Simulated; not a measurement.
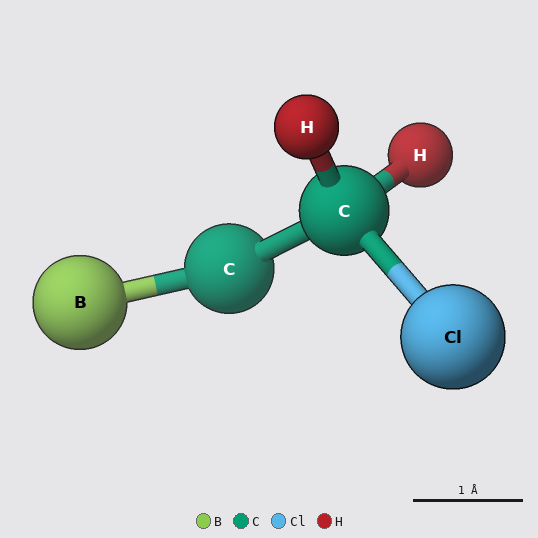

A ball-and-stick model of a molecule. Every bond is drawn as one stick, whatever its order.

Count the atoms of each element.

C2H2BCl, 6 atoms: 2 carbon, 2 hydrogen, 1 boron and 1 chlorine.

How many sets of symmetry-equivalent atoms are there?

6: 1 B, 1 C, 1 C, 1 Cl, 1 H, 1 H.

More results for the same structure follow; atom numbers are the same in all pictures, views and colours differ. The geometry was computed by an optimisation with PBE0-D4/def2-TZVP. No frequency run is at hand to confirm it as a minimum.

**Geometry**

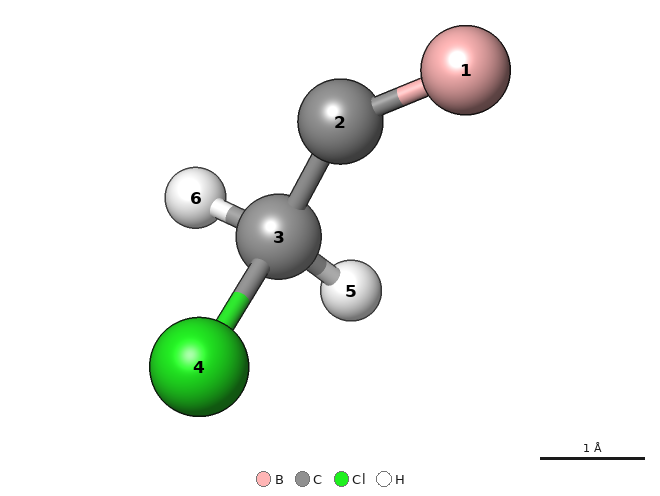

No frequency run is at hand to confirm it as a minimum.

Estimate the angles B1–C2–C3, C2–C3–Cl4, C2–C3–H5, C2–C3–H6, Cl4–C3–H5, Cl4–C3–H6, H5–C3–H6.

| angle | degrees |
| --- | --- |
| B1–C2–C3 | 143.8 |
| C2–C3–Cl4 | 117.4 |
| C2–C3–H5 | 112.4 |
| C2–C3–H6 | 108.1 |
| Cl4–C3–H5 | 106.9 |
| Cl4–C3–H6 | 105.7 |
| H5–C3–H6 | 105.6 |

**Dipole moment**

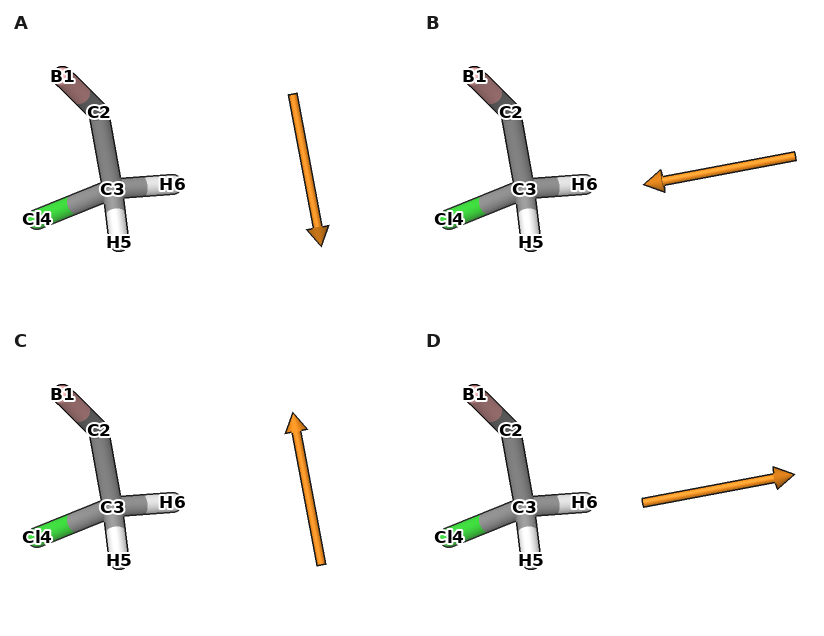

The same molecule four times, each with an arrow. No frequency run is at hand to confirm it as a minimum. Method: RKS PBE0-D4/def2-TZVP.

Which arrow points along the dipole moment, from the negative to the positive end?

D. The dipole moment is 1.98 D; it points from the side of Cl4 to the side of H6 (the outermost atoms at the two ends).

**Electronic properties**

No frequency run is at hand to confirm it as a minimum. Level of theory: RKS PBE0-D4/def2-TZVPP.

Estimate the HOMO energy (Kohn–Sham orbital).

−7.28 eV.

Estimate the HOMO–LUMO gap.

2.18 eV.

**Charges**

The questions are on Mulliken charges. No frequency run is at hand to confirm it as a minimum. Level of theory: RKS PBE0-D4/def2-TZVP.

List the Mulliken charges.

```json
{"atom": "B1", "value (e)": "−0.05"}
{"atom": "C2", "value (e)": "−0.05"}
{"atom": "C3", "value (e)": "−0.14"}
{"atom": "Cl4", "value (e)": "−0.13"}
{"atom": "H5", "value (e)": "0.19"}
{"atom": "H6", "value (e)": "0.18"}
```

Mulliken values depend strongly on the basis set and can even reverse the polarity of a bond.

Wall time of the runs with 6 atoms in the input: PBE0-D4/def2-TZVPP, 3.3 s; PBE0-D4/def2-TZVP, 21 s. They ran on 2 threads of Arm Neoverse V2. Launch command: `dft run in.yaml --threads 2 --pin off --events-out ev --progress --plain --max-ram 4352MiB`. Each time covers all that its run computed. The hosts were shared with other jobs. The program was a development build.
